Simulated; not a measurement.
## Molecular dynamics of GaNH₅ (part 1 of 3)

System: GaNH₅, multiplicity 2.
Method: UKS B3LYP-D4/def2-TZVP.

It belongs to a series of runs on one base structure; here: dynamics from the highest image of the converged band. Figures and captions count atoms from 1; the log counts them from 0 in places.

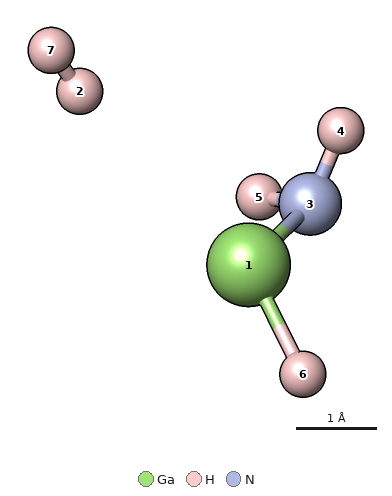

The structure as given in the input (ball-and-stick view, seen at a tilt; atoms are numbered from 1 in the order of the input). Sticks mark near contacts. Bond lengths as drawn: Ga–H 1.62 Å, Ga–N 1.90 Å, H–H 0.75 Å and H–N 1.02 Å.

**Key numbers**

```json
{"quantity": "outcome", "value": "finished"}
{"quantity": "mean temperature over the second half", "value": "249 K"}
{"quantity": "trajectory", "value": "200 steps, 100 fs"}
{"quantity": "ensemble", "value": "nve"}
{"quantity": "temperature in the input", "value": "100.0 K"}
{"quantity": "time step", "value": "0.5 fs"}
{"quantity": "potential energy (last step)", "value": "−53950.3088 eV"}
{"quantity": "mean-field energy (last step)", "value": "−53950.2033 eV"}
{"quantity": "⟨S²⟩ (last step)", "value": "0.753"}
{"quantity": "largest force (length of the vector) (last step)", "value": "0.723 eV/Å"}
{"quantity": "hardware", "value": "4 threads of Arm Neoverse V1, 24 GiB of memory available, shared host"}
{"quantity": "wall time", "value": "4.4 min (CPU time 17 min)"}
{"quantity": "peak memory", "value": "0.23 GiB"}
```

**Notes**

So short a trajectory is not equilibrated.

**Input**
```yaml
crystal:
  periodic: [false, false, false]
  atoms:
    - { symbol: Ga, position_ang: [-0.108851, 0.213882, -0.589028] }
    - { symbol: H, position_ang: [0.113289, -0.093359, 2.960131] }
    - { symbol: "N", position_ang: [1.546209, 2.5e-05, -1.505825] }
    - { symbol: H, position_ang: [2.0909, -0.798338, -1.190451] }
    - { symbol: H, position_ang: [2.16279, 0.80527, -1.435697] }
    - { symbol: H, position_ang: [-1.423826, 0.128045, -1.532247] }
    - { symbol: H, position_ang: [0.191988, -0.255526, 3.683118] }
magnetization:
  spin_polarized: true
  initial_magnetization: 1
basis:
  gaussian: { orbitals: def2-TZVP }
hamiltonian:
  xc: b3lyp
  dispersion: d4
md:
  timestep: 0.5
  n_steps: 200
  ensemble: nve
  temperature: 100.0
  initial_velocities: maxwell_boltzmann
  seed: 4070
```

Command:
```bash
dft run input.yaml --threads 4 --pin off --max-ram 5120MiB --backend cpu --events-out ev --progress --plain --runs-dir out
```

**What the program printed**
```
Engine: dft, aarch64-unknown-linux-gnu
Functional definition: B3LYP
  parameter a0 = 0.2
  parameter ax = 0.72
  parameter ac = 0.81
  exchange = (1 - a0 - ax)*slater_x + ax*b88_x + a0*exact_x
  correlation = (1 - ac)*vwn_rpa_c + ac*lyp_c
778 factors; their error is unknown
mean field evaluation 1: about -53940.2259 eV, gradient 5.1e1 eV
mean field evaluation 2: about -53886.2143 eV, gradient 9.6e1 eV
mean field evaluation 4: about -53949.8769 eV, gradient 4.4e0 eV
mean field evaluation 8: about -53949.9504 eV, gradient 2.0e-1 eV
mean field evaluation 16: about -53950.0956 eV, gradient 1.2e-4 eV
mean field -53950.09556668 eV, -1982.6294433873 hartree, gradient 4.0e-5 eV, S^2 0.755150; 0 other end points of the search recorded, 0 dependent functions left out
the calculation of the forces begins
reference -53950.09583482 eV, -1982.6294532413 hartree; 22, 21 occupied and 87, 88 virtual orbitals, 778 factors
md step     0: t =     0.00 fs  T =   100.0 K  F+E_penalty+E_count = -53950.20697232 eV  E_kin = 0.064630 eV  conserved = -53950.14234232 eV  (30 SCF iters)
these checks for a lower state are left out or cut short: starts, cluster_reference, orbital_swaps, neighbouring_geometries, increment
778 factors; their error is unknown
mean field -53950.09347640 eV, -1982.6293665709 hartree, gradient 1.2e-5 eV, S^2 0.755168; 0 other end points of the search recorded, 0 dependent functions left out
the calculation of the forces begins
reference -53950.09374472 eV, -1982.6293764315 hartree; 22, 21 occupied and 87, 88 virtual orbitals, 778 factors
md step     1: t =     0.50 fs  T =    96.8 K  F+E_penalty+E_count = -53950.20484237 eV  E_kin = 0.062563 eV  conserved = -53950.14227963 eV  (34 SCF iters)
[... from here on the SCF iterations and repeated set-up lines of each step are left out, up to the last step ...]
md step     2: t =     1.00 fs  T =    88.5 K  F+E_penalty+E_count = -53950.19935819 eV  E_kin = 0.057216 eV  conserved = -53950.14214245 eV  (34 SCF iters)
md step     3: t =     1.50 fs  T =    78.4 K  F+E_penalty+E_count = -53950.19263662 eV  E_kin = 0.050646 eV  conserved = -53950.14199073 eV  (34 SCF iters)
md step     4: t =     2.00 fs  T =    69.9 K  F+E_penalty+E_count = -53950.18705085 eV  E_kin = 0.045171 eV  conserved = -53950.14187947 eV  (34 SCF iters)
md step     5: t =     2.50 fs  T =    65.8 K  F+E_penalty+E_count = -53950.18435498 eV  E_kin = 0.042512 eV  conserved = -53950.14184282 eV  (35 SCF iters)
md step     6: t =     3.00 fs  T =    66.9 K  F+E_penalty+E_count = -53950.18513076 eV  E_kin = 0.043243 eV  conserved = -53950.14188808 eV  (35 SCF iters)
md step     7: t =     3.50 fs  T =    72.2 K  F+E_penalty+E_count = -53950.18866448 eV  E_kin = 0.046668 eV  conserved = -53950.14199674 eV  (35 SCF iters)
md step     8: t =     4.00 fs  T =    79.1 K  F+E_penalty+E_count = -53950.19324316 eV  E_kin = 0.051113 eV  conserved = -53950.14213031 eV  (35 SCF iters)
md step     9: t =     4.50 fs  T =    84.4 K  F+E_penalty+E_count = -53950.19677329 eV  E_kin = 0.054533 eV  conserved = -53950.14224008 eV  (34 SCF iters)
md step    10: t =     5.00 fs  T =    85.5 K  F+E_penalty+E_count = -53950.19755557 eV  E_kin = 0.055274 eV  conserved = -53950.14228117 eV  (35 SCF iters)
md step    11: t =     5.50 fs  T =    81.6 K  F+E_penalty+E_count = -53950.19498446 eV  E_kin = 0.052755 eV  conserved = -53950.14222961 eV  (34 SCF iters)
md step    12: t =     6.00 fs  T =    74.0 K  F+E_penalty+E_count = -53950.18990071 eV  E_kin = 0.047802 eV  conserved = -53950.14209852 eV  (35 SCF iters)
md step    13: t =     6.50 fs  T =    65.6 K  F+E_penalty+E_count = -53950.18436005 eV  E_kin = 0.042418 eV  conserved = -53950.14194244 eV  (36 SCF iters)
md step    14: t =     7.00 fs  T =    60.2 K  F+E_penalty+E_count = -53950.18077606 eV  E_kin = 0.038938 eV  conserved = -53950.14183777 eV  (35 SCF iters)
md step    15: t =     7.50 fs  T =    60.2 K  F+E_penalty+E_count = -53950.18075624 eV  E_kin = 0.038915 eV  conserved = -53950.14184081 eV  (34 SCF iters)
md step    16: t =     8.00 fs  T =    65.5 K  F+E_penalty+E_count = -53950.18425897 eV  E_kin = 0.042308 eV  conserved = -53950.14195062 eV  (35 SCF iters)
md step    17: t =     8.50 fs  T =    73.5 K  F+E_penalty+E_count = -53950.18961054 eV  E_kin = 0.047502 eV  conserved = -53950.14210888 eV  (31 SCF iters)
md step    18: t =     9.00 fs  T =    80.7 K  F+E_penalty+E_count = -53950.19437965 eV  E_kin = 0.052141 eV  conserved = -53950.14223844 eV  (35 SCF iters)
md step    19: t =     9.50 fs  T =    84.0 K  F+E_penalty+E_count = -53950.19654701 eV  E_kin = 0.054259 eV  conserved = -53950.14228761 eV  (35 SCF iters)
md step    20: t =    10.00 fs  T =    82.1 K  F+E_penalty+E_count = -53950.19531245 eV  E_kin = 0.053064 eV  conserved = -53950.14224884 eV  (35 SCF iters)
md step    21: t =    10.50 fs  T =    76.0 K  F+E_penalty+E_count = -53950.19124151 eV  E_kin = 0.049093 eV  conserved = -53950.14214882 eV  (35 SCF iters)
md step    22: t =    11.00 fs  T =    67.8 K  F+E_penalty+E_count = -53950.18587652 eV  E_kin = 0.043849 eV  conserved = -53950.14202754 eV  (35 SCF iters)
md step    23: t =    11.50 fs  T =    60.6 K  F+E_penalty+E_count = -53950.18111736 eV  E_kin = 0.039195 eV  conserved = -53950.14192267 eV  (36 SCF iters)
md step    24: t =    12.00 fs  T =    56.9 K  F+E_penalty+E_count = -53950.17861697 eV  E_kin = 0.036753 eV  conserved = -53950.14186357 eV  (36 SCF iters)
md step    25: t =    12.50 fs  T =    57.9 K  F+E_penalty+E_count = -53950.17930208 eV  E_kin = 0.037433 eV  conserved = -53950.14186950 eV  (35 SCF iters)
md step    26: t =    13.00 fs  T =    63.6 K  F+E_penalty+E_count = -53950.18306401 eV  E_kin = 0.041119 eV  conserved = -53950.14194546 eV  (35 SCF iters)
md step    27: t =    13.50 fs  T =    72.1 K  F+E_penalty+E_count = -53950.18869282 eV  E_kin = 0.046618 eV  conserved = -53950.14207440 eV  (35 SCF iters)
md step    28: t =    14.00 fs  T =    80.4 K  F+E_penalty+E_count = -53950.19416929 eV  E_kin = 0.051957 eV  conserved = -53950.14221260 eV  (35 SCF iters)
md step    29: t =    14.50 fs  T =    85.2 K  F+E_penalty+E_count = -53950.19736597 eV  E_kin = 0.055067 eV  conserved = -53950.14229869 eV  (36 SCF iters)
md step    30: t =    15.00 fs  T =    84.7 K  F+E_penalty+E_count = -53950.19699765 eV  E_kin = 0.054717 eV  conserved = -53950.14228086 eV  (35 SCF iters)
md step    31: t =    15.50 fs  T =    79.3 K  F+E_penalty+E_count = -53950.19340111 eV  E_kin = 0.051251 eV  conserved = -53950.14215033 eV  (35 SCF iters)
md step    32: t =    16.00 fs  T =    72.2 K  F+E_penalty+E_count = -53950.18863322 eV  E_kin = 0.046672 eV  conserved = -53950.14196073 eV  (35 SCF iters)
md step    33: t =    16.50 fs  T =    67.8 K  F+E_penalty+E_count = -53950.18562547 eV  E_kin = 0.043817 eV  conserved = -53950.14180881 eV  (35 SCF iters)
md step    34: t =    17.00 fs  T =    69.5 K  F+E_penalty+E_count = -53950.18670801 eV  E_kin = 0.044929 eV  conserved = -53950.14177883 eV  (34 SCF iters)
md step    35: t =    17.50 fs  T =    78.1 K  F+E_penalty+E_count = -53950.19233929 eV  E_kin = 0.050452 eV  conserved = -53950.14188747 eV  (31 SCF iters)
md step    36: t =    18.00 fs  T =    90.9 K  F+E_penalty+E_count = -53950.20085314 eV  E_kin = 0.058779 eV  conserved = -53950.14207405 eV  (34 SCF iters)
md step    37: t =    18.50 fs  T =   103.9 K  F+E_penalty+E_count = -53950.20937064 eV  E_kin = 0.067129 eV  conserved = -53950.14224212 eV  (34 SCF iters)
md step    38: t =    19.00 fs  T =   112.9 K  F+E_penalty+E_count = -53950.21526494 eV  E_kin = 0.072948 eV  conserved = -53950.14231735 eV  (34 SCF iters)
md step    39: t =    19.50 fs  T =   116.1 K  F+E_penalty+E_count = -53950.21732189 eV  E_kin = 0.075043 eV  conserved = -53950.14227925 eV  (34 SCF iters)
md step    40: t =    20.00 fs  T =   114.4 K  F+E_penalty+E_count = -53950.21608908 eV  E_kin = 0.073930 eV  conserved = -53950.14215858 eV  (34 SCF iters)
md step    41: t =    20.50 fs  T =   110.5 K  F+E_penalty+E_count = -53950.21342530 eV  E_kin = 0.071412 eV  conserved = -53950.14201324 eV  (34 SCF iters)
md step    42: t =    21.00 fs  T =   107.9 K  F+E_penalty+E_count = -53950.21160683 eV  E_kin = 0.069707 eV  conserved = -53950.14190032 eV  (34 SCF iters)
md step    43: t =    21.50 fs  T =   109.2 K  F+E_penalty+E_count = -53950.21242529 eV  E_kin = 0.070569 eV  conserved = -53950.14185609 eV  (34 SCF iters)
md step    44: t =    22.00 fs  T =   115.6 K  F+E_penalty+E_count = -53950.21660016 eV  E_kin = 0.074711 eV  conserved = -53950.14188890 eV  (35 SCF iters)
md step    45: t =    22.50 fs  T =   126.3 K  F+E_penalty+E_count = -53950.22363086 eV  E_kin = 0.081648 eV  conserved = -53950.14198295 eV  (34 SCF iters)
md step    46: t =    23.00 fs  T =   139.2 K  F+E_penalty+E_count = -53950.23204098 eV  E_kin = 0.089935 eV  conserved = -53950.14210624 eV  (35 SCF iters)
md step    47: t =    23.50 fs  T =   151.1 K  F+E_penalty+E_count = -53950.23989139 eV  E_kin = 0.097674 eV  conserved = -53950.14221778 eV  (34 SCF iters)
md step    48: t =    24.00 fs  T =   159.6 K  F+E_penalty+E_count = -53950.24543825 eV  E_kin = 0.103163 eV  conserved = -53950.14227518 eV  (34 SCF iters)
md step    49: t =    24.50 fs  T =   163.3 K  F+E_penalty+E_count = -53950.24779739 eV  E_kin = 0.105549 eV  conserved = -53950.14224811 eV  (34 SCF iters)
md step    50: t =    25.00 fs  T =   162.9 K  F+E_penalty+E_count = -53950.24739772 eV  E_kin = 0.105261 eV  conserved = -53950.14213707 eV  (34 SCF iters)
md step    51: t =    25.50 fs  T =   160.9 K  F+E_penalty+E_count = -53950.24594544 eV  E_kin = 0.103960 eV  conserved = -53950.14198532 eV  (35 SCF iters)
md step    52: t =    26.00 fs  T =   160.7 K  F+E_penalty+E_count = -53950.24574475 eV  E_kin = 0.103879 eV  conserved = -53950.14186596 eV  (34 SCF iters)
md step    53: t =    26.50 fs  T =   165.2 K  F+E_penalty+E_count = -53950.24859206 eV  E_kin = 0.106750 eV  conserved = -53950.14184171 eV  (34 SCF iters)
md step    54: t =    27.00 fs  T =   174.7 K  F+E_penalty+E_count = -53950.25484287 eV  E_kin = 0.112919 eV  conserved = -53950.14192430 eV  (32 SCF iters)
md step    55: t =    27.50 fs  T =   187.5 K  F+E_penalty+E_count = -53950.26324124 eV  E_kin = 0.121173 eV  conserved = -53950.14206813 eV  (34 SCF iters)
md step    56: t =    28.00 fs  T =   200.2 K  F+E_penalty+E_count = -53950.27160132 eV  E_kin = 0.129398 eV  conserved = -53950.14220306 eV  (34 SCF iters)
md step    57: t =    28.50 fs  T =   209.8 K  F+E_penalty+E_count = -53950.27786761 eV  E_kin = 0.135592 eV  conserved = -53950.14227543 eV  (34 SCF iters)
md step    58: t =    29.00 fs  T =   214.6 K  F+E_penalty+E_count = -53950.28094842 eV  E_kin = 0.138681 eV  conserved = -53950.14226711 eV  (34 SCF iters)
md step    59: t =    29.50 fs  T =   214.8 K  F+E_penalty+E_count = -53950.28101791 eV  E_kin = 0.138827 eV  conserved = -53950.14219078 eV  (34 SCF iters)
md step    60: t =    30.00 fs  T =   212.4 K  F+E_penalty+E_count = -53950.27933317 eV  E_kin = 0.137256 eV  conserved = -53950.14207676 eV  (34 SCF iters)
md step    61: t =    30.50 fs  T =   210.1 K  F+E_penalty+E_count = -53950.27775616 eV  E_kin = 0.135794 eV  conserved = -53950.14196237 eV  (34 SCF iters)
md step    62: t =    31.00 fs  T =   210.8 K  F+E_penalty+E_count = -53950.27815141 eV  E_kin = 0.136267 eV  conserved = -53950.14188413 eV  (34 SCF iters)
md step    63: t =    31.50 fs  T =   216.5 K  F+E_penalty+E_count = -53950.28179383 eV  E_kin = 0.139924 eV  conserved = -53950.14186976 eV  (35 SCF iters)
md step    64: t =    32.00 fs  T =   227.4 K  F+E_penalty+E_count = -53950.28892308 eV  E_kin = 0.146994 eV  conserved = -53950.14192939 eV  (35 SCF iters)
md step    65: t =    32.50 fs  T =   242.2 K  F+E_penalty+E_count = -53950.29858740 eV  E_kin = 0.156539 eV  conserved = -53950.14204828 eV  (35 SCF iters)
md step    66: t =    33.00 fs  T =   257.9 K  F+E_penalty+E_count = -53950.30888717 eV  E_kin = 0.166702 eV  conserved = -53950.14218564 eV  (35 SCF iters, 3 dispersion substeps)
md step    67: t =    33.50 fs  T =   271.3 K  F+E_penalty+E_count = -53950.31762857 eV  E_kin = 0.175345 eV  conserved = -53950.14228361 eV  (35 SCF iters, 3 dispersion substeps)
md step    68: t =    34.00 fs  T =   280.0 K  F+E_penalty+E_count = -53950.32322997 eV  E_kin = 0.180940 eV  conserved = -53950.14228983 eV  (36 SCF iters, 3 dispersion substeps)
md step    69: t =    34.50 fs  T =   283.7 K  F+E_penalty+E_count = -53950.32552418 eV  E_kin = 0.183336 eV  conserved = -53950.14218780 eV  (35 SCF iters, 3 dispersion substeps)
md step    70: t =    35.00 fs  T =   284.7 K  F+E_penalty+E_count = -53950.32599580 eV  E_kin = 0.183978 eV  conserved = -53950.14201788 eV  (35 SCF iters, 3 dispersion substeps)
md step    71: t =    35.50 fs  T =   286.7 K  F+E_penalty+E_count = -53950.32715830 eV  E_kin = 0.185292 eV  conserved = -53950.14186609 eV  (35 SCF iters, 3 dispersion substeps)
md step    72: t =    36.00 fs  T =   293.1 K  F+E_penalty+E_count = -53950.33126153 eV  E_kin = 0.189445 eV  conserved = -53950.14181614 eV  (35 SCF iters, 3 dispersion substeps)
md step    73: t =    36.50 fs  T =   305.0 K  F+E_penalty+E_count = -53950.33904851 eV  E_kin = 0.197154 eV  conserved = -53950.14189485 eV  (32 SCF iters, 3 dispersion substeps)
md step    74: t =    37.00 fs  T =   320.8 K  F+E_penalty+E_count = -53950.34935806 eV  E_kin = 0.207302 eV  conserved = -53950.14205582 eV  (35 SCF iters, 3 dispersion substeps)
md step    75: t =    37.50 fs  T =   336.7 K  F+E_penalty+E_count = -53950.35981375 eV  E_kin = 0.217600 eV  conserved = -53950.14221378 eV  (35 SCF iters, 3 dispersion substeps)
md step    76: t =    38.00 fs  T =   349.4 K  F+E_penalty+E_count = -53950.36810024 eV  E_kin = 0.225802 eV  conserved = -53950.14229837 eV  (35 SCF iters, 3 dispersion substeps)
md step    77: t =    38.50 fs  T =   357.0 K  F+E_penalty+E_count = -53950.37303516 eV  E_kin = 0.230749 eV  conserved = -53950.14228620 eV  (36 SCF iters, 3 dispersion substeps)
md step    78: t =    39.00 fs  T =   360.1 K  F+E_penalty+E_count = -53950.37493954 eV  E_kin = 0.232740 eV  conserved = -53950.14219932 eV  (35 SCF iters, 3 dispersion substeps)
md step    79: t =    39.50 fs  T =   360.9 K  F+E_penalty+E_count = -53950.37530689 eV  E_kin = 0.233223 eV  conserved = -53950.14208353 eV  (35 SCF iters, 3 dispersion substeps)
md step    80: t =    40.00 fs  T =   362.2 K  F+E_penalty+E_count = -53950.37608632 eV  E_kin = 0.234101 eV  conserved = -53950.14198547 eV  (35 SCF iters, 3 dispersion substeps)
md step    81: t =    40.50 fs  T =   366.7 K  F+E_penalty+E_count = -53950.37893601 eV  E_kin = 0.236998 eV  conserved = -53950.14193769 eV  (36 SCF iters, 3 dispersion substeps)
md step    82: t =    41.00 fs  T =   375.6 K  F+E_penalty+E_count = -53950.38469089 eV  E_kin = 0.242738 eV  conserved = -53950.14195269 eV  (35 SCF iters, 3 dispersion substeps)
md step    83: t =    41.50 fs  T =   388.6 K  F+E_penalty+E_count = -53950.39314972 eV  E_kin = 0.251126 eV  conserved = -53950.14202346 eV  (35 SCF iters, 3 dispersion substeps)
md step    84: t =    42.00 fs  T =   403.9 K  F+E_penalty+E_count = -53950.40317973 eV  E_kin = 0.261052 eV  conserved = -53950.14212757 eV  (35 SCF iters, 3 dispersion substeps)
md step    85: t =    42.50 fs  T =   419.1 K  F+E_penalty+E_count = -53950.41307427 eV  E_kin = 0.270842 eV  conserved = -53950.14223273 eV  (35 SCF iters, 3 dispersion substeps)
md step    86: t =    43.00 fs  T =   431.3 K  F+E_penalty+E_count = -53950.42107098 eV  E_kin = 0.278768 eV  conserved = -53950.14230330 eV  (35 SCF iters, 3 dispersion substeps)
md step    87: t =    43.50 fs  T =   438.8 K  F+E_penalty+E_count = -53950.42591841 eV  E_kin = 0.283608 eV  conserved = -53950.14230995 eV  (35 SCF iters, 3 dispersion substeps)
md step    88: t =    44.00 fs  T =   441.1 K  F+E_penalty+E_count = -53950.42733438 eV  E_kin = 0.285091 eV  conserved = -53950.14224383 eV  (35 SCF iters, 3 dispersion substeps)
```
